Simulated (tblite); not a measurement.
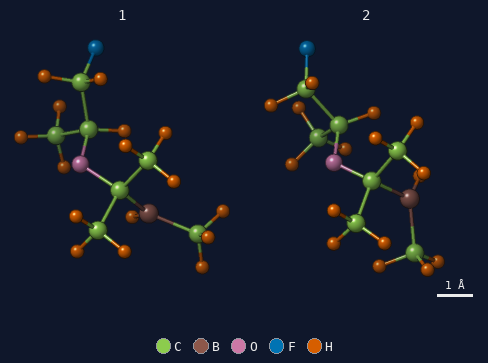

Two geometries of C7H16BFO, drawn at one scale. One is the start of a relaxation, the other its converged end. The picture is a ball-and-stick view, seen from a free direction.

Level of theory: tblite, GFN2-xTB geometry optimisation, gas phase. 

Question: Which of the two is the end point?

Answer: Structure 1 is the relaxed one. After 251 geometry steps the energy has fallen by 1.064 eV. The largest move after the best rigid fit is that of an H atom, 1.95 Å. By element the largest moves are H 1.95 Å, C 0.99 Å, F 0.96 Å, B 0.69 Å, O 0.29 Å. Near-neighbour distances that change, for instance: C–O 1.347 → 1.444 Å, C–O 1.370 → 1.409 Å, C–H 1.131 → 1.093 Å, C–C 1.507 → 1.540 Å. Among the angles between lasting bonds that change: B–C–C 105.1° → 114.8°, C–C–O 116.9° → 109.3°, C–C–H 104.3° → 110.9°. Among other motions, groups turn about C–C by about 25°.

Cost: the GFN2-xTB geometry optimisation behind this (26 atoms in its input) took 2.4 s (wall time) on one thread of Arm Neoverse V1, with a peak memory of 0.18 GiB. The host was shared with other jobs, which can slow a run.
